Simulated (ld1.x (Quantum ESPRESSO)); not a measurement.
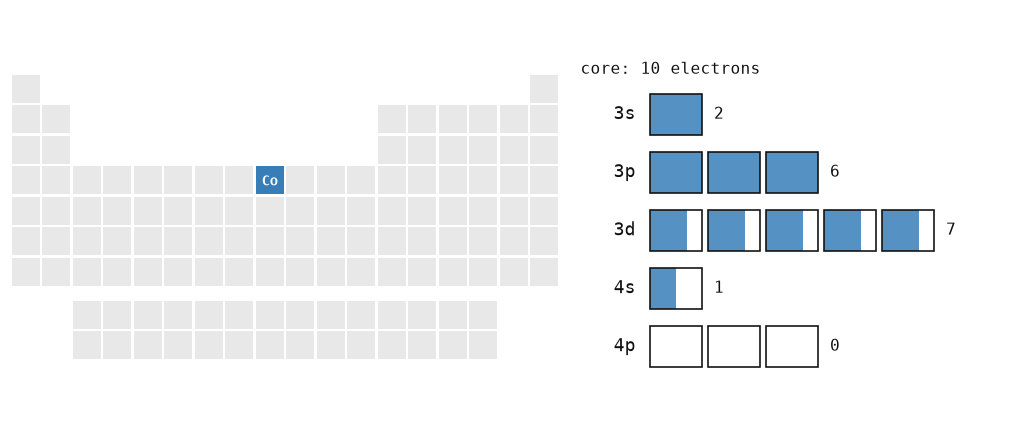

*Left, the place of cobalt in the periodic table; right, the valence shells of the reference configuration: a box for each of the 2l + 1 orbitals, shaded by the share of the shell that is filled, with the electron count at the right.*

## Co: pseudopotential generation (part 1 of 2)

Cobalt (Co, Z = 27), core [Ne], reference valence 3s2 3p6 3d7 4s1 4p0 (an ion of charge +1), valence charge 17. Computed at this level: PAW potential, PBE, scalar-relativistic, made with ld1.x (Quantum ESPRESSO) 7.5.

**Results in brief**

- outcome: generated, but the overlap operator is not positive, so unusable
- largest excitation error: +11 meV (all-electron minus pseudo) for 3s2 3p6 3d6 4s0 4p0, out of 7 test configurations
- lowest eigenvalue of the overlap operator S in a Bessel basis (separate test): -0.69 (p channel); it is negative, so in a basis up to 400 Ry S is not positive definite
- range over which the phases arctan(r u′/u) at the test radius agree within 0.05 rad (a looser test near the poles than one of phase shifts): s: over the whole range computed; d: over the whole range computed; p: not judged
- hardware: 1 CPU thread, shared host
- wall time: 2.1 s

**Notes**

The s and p channels couldn't be tested for ghost states or cutoffs, since the overlap operator isn't positive definite there.

**The input**
```
 &input
   title='Co', zed=27., rel=1, dft='PBE', iswitch=3,
   config='[Ar] 3d7 4s1 4p0',
   nld=3, rlderiv=1.55, eminld=-10.0, emaxld=5.0, deld=0.04
 /
 &inputp
   pseudotype=3, lpaw=.true., tm=.true., lloc=-1, rcloc=0.80,
   nlcc=.true., rcore=0.95,
   which_augfun='BESSEL', rmatch_augfun=0.90,
   file_pseudopw='Co.UPF', file_wfcaegen='ae.wfc', file_wfcncgen='nc.wfc', file_beta='beta', file_chi='chi', file_wfcusgen='us.wfc'
 /
6
3S  1  0   2.00   0.00  1.10  1.40  0.0
4S  2  0   1.00   0.00  1.10  1.40  0.0
3P  2  1   6.00   0.00  1.15  1.40  0.0
4P  3  1   0.00   0.00  1.15  1.40  0.0
3D  3  2   7.00   0.00  0.80  1.05  0.0
3D  3  2   0.00  -0.15  0.80  1.05  0.0
 &test
   configts(1)='3s2 3p6 3d7 4s1 4p0'
 /
```

**Input of the test run**
```
 &input
   title='Co', zed=27., rel=1, dft='PBE', iswitch=2,
   config='[Ar] 3d7 4s1 4p0'
 /
 &test
   file_pseudo='Co.UPF', nconf=8,
   configts(1)='3s2 3p6 3d7 4s1 4p0',
   configts(2)='3s2 3p6 3d7 4s2 4p0',
   configts(3)='3s2 3p6 3d7 4s0 4p0',
   configts(4)='3s2 3p6 3d6 4s0 4p0',
   configts(5)='3s2 3p6 3d7 4s0 4p1',
   configts(6)='3s1 3p6 3d7 4s2 4p0',
   configts(7)='3s2 3p6 3d7 4s0 4p2',
   configts(8)='3s2 3p6 3d8 4s0 4p0'
 /
```

Command:
```bash
ld1.x < Co.in > Co.out
```

**Log**
```
     Program LD1 v.7.5
     --------------------------- All-electron run ----------------------------

     Co
     scalar relativistic calculation

     atomic number is 27.00
     dft =PBE   lsd =0 sic =0 latt =0  beta=0.20 tr2=1.0E-14
     Exchange-correlation= PBE
                           (   1   4   3   4   0   0   0)
     mesh =1193 r(mesh) =  99.89935 a.u. xmin = -7.00 dx = 0.01250
     1 Ry =  13.60569312 eV, c = 137.03599908

     n l     nl                  e(Ry)          e(Ha)          e(eV)
     1 0     1S 1( 2.00)      -558.7352      -279.3676     -7601.9795
     2 0     2S 1( 2.00)       -66.7138       -33.3569      -907.6877
     2 1     2P 1( 6.00)       -57.2291       -28.6146      -778.6420
     3 0     3S 1( 2.00)        -8.1749        -4.0874      -111.2249
     3 1     3P 1( 6.00)        -5.4735        -2.7368       -74.4708
     3 2     3D 1( 7.00)        -1.2465        -0.6232       -16.9589
     4 0     4S 1( 1.00)        -0.9380        -0.4690       -12.7626
     4 1     4P 1( 0.00)        -0.5489        -0.2744        -7.4677

     final scf error:  6.9E-16 reached in  28 iterations

     Etot =   -2785.631149 Ry,   -1392.815574 Ha,  -37900.442564 eV

     Ekin =    2821.629483 Ry,    1410.814741 Ha,   38390.224848 eV
     Encl =   -6656.762428 Ry,   -3328.381214 Ha,  -90569.866788 eV
     Eh   =    1167.744310 Ry,     583.872155 Ha,   15887.970727 eV
     Exc  =    -118.242513 Ry,     -59.121257 Ha,   -1608.771350 eV

     normalization and overlap integrals

     s(1S/1S) =  1.000000  <r> =   0.0562  <r2> =    0.0042  r(max) =   0.0366
     s(2S/2S) =  1.000000  <r> =   0.2555  <r2> =    0.0770  r(max) =   0.2131
     s(2P/2P) =  1.000000  <r> =   0.2250  <r2> =    0.0622  r(max) =   0.1723
     s(3S/3S) =  1.000000  <r> =   0.7740  <r2> =    0.6920  r(max) =   0.6648
     s(3P/3P) =  1.000000  <r> =   0.8165  <r2> =    0.7870  r(max) =   0.6816
     s(3D/3D) =  1.000000  <r> =   1.0473  <r2> =    1.4566  r(max) =   0.6648
     s(4S/4S) =  1.000000  <r> =   2.6229  <r2> =    7.8930  r(max) =   2.2071
     s(4P/4P) =  1.000000  <r> =   3.3624  <r2> =   13.0775  r(max) =   2.7640

     ------------------------ End of All-electron run ------------------------

     --------------------- Generating PAW atomic setup --------------------

      Generating local potential from pseudized AE potential:
      Matching radius rcloc =   0.8000

      Local pseudo, rcloc= 0.802 Estimated cut-off energy=    38.02 Ry

      Computing core charge for nlcc:

       r > 0.96 : true rho core
       r < 0.96 : rho core = a sin(br)/r    a=   0.02  b=   3.07

      Integrated core pseudo-charge :   0.01
      Wfc-us  3S rcutus= 1.390  Estimated cut-off energy=    28.55 Ry
      Wfc-us  4S rcutus= 1.390  Estimated cut-off energy=    58.94 Ry
      Wfc-us  3P rcutus= 1.390  Estimated cut-off energy=    43.83 Ry
      Wfc-us  4P rcutus= 1.390  Estimated cut-off energy=    82.59 Ry
      Wfc-us  3D rcutus= 1.056  Estimated cut-off energy=   102.34 Ry
      Wfc-us  3D rcutus= 1.056  Estimated cut-off energy=   107.53 Ry

     Required augmentation: BESSEL   radius:    0.900000
     Suggested rho cutoff for augmentation: 120.26 Ry

     Estimated PAW energy = -375.453626 Ryd

     The PAW screened D coefficients
    11.27234     9.24972     0.00000     0.00000     0.00000     0.00000
     9.24972     5.61372     0.00000     0.00000     0.00000     0.00000
     0.00000     0.00000    -0.90566     1.53882     0.00000     0.00000
     0.00000     0.00000     1.53882     0.73577     0.00000     0.00000
     0.00000     0.00000     0.00000     0.00000    -1.38202    -0.88341
     0.00000     0.00000     0.00000     0.00000    -0.88341    -0.55621

     The PAW descreened D coefficients (US)
     8.87162     0.38331     0.00000     0.00000     0.00000     0.00000
     0.38331    -0.98379     0.00000     0.00000     0.00000     0.00000
     0.00000     0.00000    10.61975    -1.19019     0.00000     0.00000
     0.00000     0.00000    -1.19019    -2.17981     0.00000     0.00000
     0.00000     0.00000     0.00000     0.00000     4.88822     3.51898
     0.00000     0.00000     0.00000     0.00000     3.51898     2.53031

     ------------------- End of pseudopotential generation -------------------

     --------------------------- All-electron run ----------------------------

     Co
     scalar relativistic calculation

     atomic number is 27.00
     dft = SLA  PW   PBX  PBC   lsd =0 sic =0 latt =0  beta=0.20 tr2=1.0E-14
     Exchange-correlation=  SLA  PW   PBX  PBC
                           (   1   4   3   4   0   0   0)
     mesh =1193 r(mesh) =  99.89935 a.u. xmin = -7.00 dx = 0.01250
     1 Ry =  13.60569312 eV, c = 137.03599908

     n l     nl                  e(Ry)          e(Ha)          e(eV)
     1 0     1S 1( 2.00)      -558.7352      -279.3676     -7601.9795
     2 0     2S 1( 2.00)       -66.7138       -33.3569      -907.6877
     2 1     2P 1( 6.00)       -57.2291       -28.6146      -778.6420
     3 0     3S 1( 2.00)        -8.1749        -4.0874      -111.2249
     3 1     3P 1( 6.00)        -5.4735        -2.7368       -74.4708
     3 2     3D 1( 7.00)        -1.2465        -0.6232       -16.9589
     4 0     4S 1( 1.00)        -0.9380        -0.4690       -12.7626
     4 1     4P 1( 0.00)        -0.5489        -0.2744        -7.4677

     final scf error:  6.9E-16 reached in  28 iterations

     Etot =   -2785.631149 Ry,   -1392.815574 Ha,  -37900.442564 eV

     Ekin =    2821.629483 Ry,    1410.814741 Ha,   38390.224848 eV
     Encl =   -6656.762428 Ry,   -3328.381214 Ha,  -90569.866788 eV
     Eh   =    1167.744310 Ry,     583.872155 Ha,   15887.970727 eV
     Exc  =    -118.242513 Ry,     -59.121257 Ha,   -1608.771350 eV

     normalization and overlap integrals

     s(1S/1S) =  1.000000  <r> =   0.0562  <r2> =    0.0042  r(max) =   0.0366
     s(2S/2S) =  1.000000  <r> =   0.2555  <r2> =    0.0770  r(max) =   0.2131
     s(2P/2P) =  1.000000  <r> =   0.2250  <r2> =    0.0622  r(max) =   0.1723
     s(3S/3S) =  1.000000  <r> =   0.7740  <r2> =    0.6920  r(max) =   0.6648
     s(3P/3P) =  1.000000  <r> =   0.8165  <r2> =    0.7870  r(max) =   0.6816
     s(3D/3D) =  1.000000  <r> =   1.0473  <r2> =    1.4566  r(max) =   0.6648
     s(4S/4S) =  1.000000  <r> =   2.6229  <r2> =    7.8930  r(max) =   2.2071
     s(4P/4P) =  1.000000  <r> =   3.3624  <r2> =   13.0775  r(max) =   2.7640

     ------------------------ End of All-electron run ------------------------

     Computing logarithmic derivative in   1.54563
     Computing logarithmic derivative in   1.54563
     Computing the partial wave expansion
     R is outside the sphere for l=    0 j= 0.00
     R is outside the sphere for l=    0 j= 0.00
     R is outside the sphere for l=    1 j= 0.00
     R is outside the sphere for l=    1 j= 0.00
     R is outside the sphere for l=    2 j= 0.00
     R is outside the sphere for l=    2 j= 0.00

     ---------------------- Testing the pseudopotential ----------------------

     Co
     scalar relativistic calculation

     atomic number is 27.00   valence charge is 17.00
     dft = SLA  PW   PBX  PBC   lsd =0 sic =0 latt =0  beta=0.20 tr2=1.0E-14
     mesh =1193 r(mesh) =  99.89935 xmin = -7.00 dx = 0.01250

     n l     nl             e AE (Ry)        e PS (Ry)    De AE-PS (Ry)
     1 0     3S   1( 2.00)       -8.17488       -8.17485       -0.00003
     2 1     3P   1( 6.00)       -5.47350       -5.47347       -0.00003
     3 2     3D   1( 7.00)       -1.24646       -1.24644       -0.00002
     2 0     4S   1( 1.00)       -0.93803       -0.93803       -0.00000
     3 1     4P   1( 0.00)       -0.54886       -0.54886       -0.00001

     eps = 1.2E-16  iter =  6

     Etot =   -2785.631149 Ry,   -1392.815574 Ha,  -37900.442564 eV
     Etotps =  -375.453574 Ry,    -187.726787 Ha,   -5108.306112 eV

     Ekin =     326.850821 Ry,     163.425410 Ha,    4447.031967 eV
     Encl =    -824.620773 Ry,    -412.310386 Ha,  -11219.537178 eV
     Ehrt =     240.558986 Ry,     120.279493 Ha,    3272.971736 eV
     Ecxc =    -118.242608 Ry,     -59.121304 Ha,   -1608.772637 eV
     (Ecc =      -0.002004 Ry,      -0.001002 Ha,      -0.027267 eV)

     ---------------------- End of pseudopotential test ----------------------
```

**Output of the test run (extracts)**
```
     ---------------------- Testing the pseudopotential ----------------------

     Co
     scalar relativistic calculation

     atomic number is 27.00   valence charge is 17.00
     dft =SLA  PW   PBX  PBC   lsd =0 sic =0 latt =0  beta=0.20 tr2=1.0E-14
     mesh =1193 r(mesh) =  99.89935 xmin = -7.00 dx = 0.01250

     n l     nl             e AE (Ry)        e PS (Ry)    De AE-PS (Ry)
     1 0     3S   1( 2.00)       -8.17488       -8.17485       -0.00003
     2 1     3P   1( 6.00)       -5.47350       -5.47347       -0.00003
     3 2     3D   1( 7.00)       -1.24646       -1.24644       -0.00002
     2 0     4S   1( 1.00)       -0.93803       -0.93803       -0.00000
     3 1     4P   1( 0.00)       -0.54886       -0.54886       -0.00001

     eps = 1.2E-16  iter =  6

     Etot =   -2785.631149 Ry,   -1392.815574 Ha,  -37900.442564 eV
     Etotps =  -375.453574 Ry,    -187.726787 Ha,   -5108.306112 eV

     Ekin =     326.850821 Ry,     163.425410 Ha,    4447.031967 eV
     Encl =    -824.620773 Ry,    -412.310386 Ha,  -11219.537178 eV
     Ehrt =     240.558986 Ry,     120.279493 Ha,    3272.971736 eV
     Ecxc =    -118.242608 Ry,     -59.121304 Ha,   -1608.772637 eV
     (Ecc =      -0.002004 Ry,      -0.001002 Ha,      -0.027267 eV)

     ---------------------- End of pseudopotential test ----------------------

     ---------------------- Testing the pseudopotential ----------------------

     Co
     scalar relativistic calculation

     atomic number is 27.00   valence charge is 17.00
     dft =SLA  PW   PBX  PBC   lsd =0 sic =0 latt =0  beta=0.20 tr2=1.0E-14
     mesh =1193 r(mesh) =  99.89935 xmin = -7.00 dx = 0.01250

     n l     nl             e AE (Ry)        e PS (Ry)    De AE-PS (Ry)
     1 0     3S   1( 2.00)       -7.52658       -7.52631       -0.00027
     2 1     3P   1( 6.00)       -4.82419       -4.82398       -0.00021
     3 2     3D   1( 7.00)       -0.60298       -0.60277       -0.00021
     2 0     4S   1( 2.00)       -0.40202       -0.40206        0.00004
     3 1     4P   1( 0.00)       -0.09383       -0.09383        0.00000

     eps = 6.4E-15  iter = 14

     Etot =   -2786.294851 Ry,   -1393.147426 Ha,  -37909.472698 eV
     Etotps =  -376.117370 Ry,    -188.058685 Ha,   -5117.337517 eV
     dEtot_ae =      -0.663703 Ry
     dEtot_ps =      -0.663796 Ry,   Delta E=       0.000093 Ry

     Ekin =     327.713036 Ry,     163.856518 Ha,    4458.763001 eV
     Encl =    -836.373374 Ry,    -418.186687 Ha,  -11379.439464 eV
     Ehrt =     251.173970 Ry,     125.586985 Ha,    3417.395963 eV
     Ecxc =    -118.631003 Ry,     -59.315501 Ha,   -1614.057017 eV
     (Ecc =      -0.002004 Ry,      -0.001002 Ha,      -0.027267 eV)

     ---------------------- End of pseudopotential test ----------------------

     ---------------------- Testing the pseudopotential ----------------------

     Co
     scalar relativistic calculation

     atomic number is 27.00   valence charge is 17.00
     dft =SLA  PW   PBX  PBC   lsd =0 sic =0 latt =0  beta=0.20 tr2=1.0E-14
     mesh =1193 r(mesh) =  99.89935 xmin = -7.00 dx = 0.01250

     n l     nl             e AE (Ry)        e PS (Ry)    De AE-PS (Ry)
     1 0     3S   1( 2.00)       -8.92863       -8.92899        0.00036
     2 1     3P   1( 6.00)       -6.22769       -6.22795        0.00026
     3 2     3D   1( 7.00)       -1.98916       -1.98947        0.00030
     2 0     4S   1( 0.00)       -1.53869       -1.53862       -0.00007
     3 1     4P   1( 0.00)       -1.07841       -1.07850        0.00009

     eps = 4.8E-15  iter = 11

     Etot =   -2784.397424 Ry,   -1392.198712 Ha,  -37883.656885 eV
     Etotps =  -374.219779 Ry,    -187.109889 Ha,   -5091.519469 eV
     dEtot_ae =       1.233725 Ry
     dEtot_ps =       1.233796 Ry,   Delta E=      -0.000071 Ry

     Ekin =     325.355776 Ry,     162.677888 Ha,    4426.690839 eV
     Encl =    -810.659522 Ry,    -405.329761 Ha,  -11029.584683 eV
     Ehrt =     228.912107 Ry,     114.456053 Ha,    3114.507877 eV
     Ecxc =    -117.828139 Ry,     -58.914070 Ha,   -1603.133502 eV
     (Ecc =      -0.002004 Ry,      -0.001002 Ha,      -0.027267 eV)

     ---------------------- End of pseudopotential test ----------------------

     ---------------------- Testing the pseudopotential ----------------------

     Co
     scalar relativistic calculation

     atomic number is 27.00   valence charge is 17.00
     dft =SLA  PW   PBX  PBC   lsd =0 sic =0 latt =0  beta=0.20 tr2=1.0E-14
     mesh =1193 r(mesh) =  99.89935 xmin = -7.00 dx = 0.01250

     n l     nl             e AE (Ry)        e PS (Ry)    De AE-PS (Ry)
     1 0     3S   1( 2.00)      -10.34477      -10.34159       -0.00317
     2 1     3P   1( 6.00)       -7.62638       -7.62377       -0.00261
     3 2     3D   1( 6.00)       -3.31966       -3.31669       -0.00297
     2 0     4S   1( 0.00)       -2.38146       -2.38175        0.00029
     3 1     4P   1( 0.00)       -1.82341       -1.82510        0.00168

     eps = 3.2E-15  iter = 15

     Etot =   -2781.761040 Ry,   -1390.880520 Ha,  -37847.787048 eV
     Etotps =  -371.584303 Ry,    -185.792151 Ha,   -5055.661993 eV
     dEtot_ae =       3.870109 Ry
     dEtot_ps =       3.869271 Ry,   Delta E=       0.000838 Ry

     Ekin =     324.121285 Ry,     162.060643 Ha,    4409.894739 eV
     Encl =    -787.800827 Ry,    -393.900414 Ha,  -10718.576299 eV
     Ehrt =     208.715214 Ry,     104.357607 Ha,    2839.715153 eV
     Ecxc =    -116.619975 Ry,     -58.309987 Ha,   -1586.695586 eV
     (Ecc =      -0.002004 Ry,      -0.001002 Ha,      -0.027267 eV)

     ---------------------- End of pseudopotential test ----------------------

     ---------------------- Testing the pseudopotential ----------------------

     Co
     scalar relativistic calculation

     atomic number is 27.00   valence charge is 17.00
     dft =SLA  PW   PBX  PBC   lsd =0 sic =0 latt =0  beta=0.20 tr2=1.0E-14
     mesh =1193 r(mesh) =  99.89935 xmin = -7.00 dx = 0.01250

     n l     nl             e AE (Ry)        e PS (Ry)    De AE-PS (Ry)
     1 0     3S   1( 2.00)       -8.29043       -8.29060        0.00017
     2 1     3P   1( 6.00)       -5.58906       -5.58911        0.00005
     3 2     3D   1( 7.00)       -1.35700       -1.35719        0.00018
     2 0     4S   1( 0.00)       -1.00643       -1.00629       -0.00014
     3 1     4P   1( 1.00)       -0.60637       -0.60636       -0.00001

     eps = 1.5E-15  iter = 12

     Etot =   -2785.236570 Ry,   -1392.618285 Ha,  -37895.074046 eV
     Etotps =  -375.059039 Ry,    -187.529519 Ha,   -5102.938184 eV
     dEtot_ae =       0.394579 Ry
     dEtot_ps =       0.394535 Ry,   Delta E=       0.000043 Ry

     Ekin =     326.231378 Ry,     163.115689 Ha,    4438.604020 eV
     Encl =    -821.915989 Ry,    -410.957994 Ha,  -11182.736715 eV
     Ehrt =     238.765108 Ry,     119.382554 Ha,    3248.564784 eV
     Ecxc =    -118.139536 Ry,     -59.069768 Ha,   -1607.370274 eV
     (Ecc =      -0.002004 Ry,      -0.001002 Ha,      -0.027267 eV)

     ---------------------- End of pseudopotential test ----------------------

     ---------------------- Testing the pseudopotential ----------------------

     Co
     scalar relativistic calculation

     atomic number is 27.00   valence charge is 17.00
     dft =SLA  PW   PBX  PBC   lsd =0 sic =0 latt =0  beta=0.20 tr2=1.0E-14
     mesh =1193 r(mesh) =  99.89935 xmin = -7.00 dx = 0.01250

     n l     nl             e AE (Ry)        e PS (Ry)    De AE-PS (Ry)
     1 0     3S   1( 1.00)       -8.76660       -8.76368       -0.00292
     2 1     3P   1( 6.00)       -6.04828       -6.04616       -0.00212
     3 2     3D   1( 7.00)       -1.74990       -1.74662       -0.00329
     2 0     4S   1( 2.00)       -1.07571       -1.07589        0.00018
     3 1     4P   1( 0.00)       -0.63798       -0.63805        0.00008

     eps = 5.2E-15  iter = 17

     Etot =   -2778.173056 Ry,   -1389.086528 Ha,  -37798.970037 eV
     Etotps =  -367.995377 Ry,    -183.997689 Ha,   -5006.832174 eV
     dEtot_ae =       7.458093 Ry
     dEtot_ps =       7.458197 Ry,   Delta E=      -0.000104 Ry

     Ekin =     319.085035 Ry,     159.542517 Ha,    4341.373061 eV
     Encl =    -802.153425 Ry,    -401.076713 Ha,  -10913.853340 eV
     Ehrt =     232.246667 Ry,     116.123333 Ha,    3159.876876 eV
     Ecxc =    -117.173653 Ry,     -58.586827 Ha,   -1594.228770 eV
     (Ecc =      -0.002004 Ry,      -0.001002 Ha,      -0.027267 eV)

     ---------------------- End of pseudopotential test ----------------------
```

(Continued in part 2.)
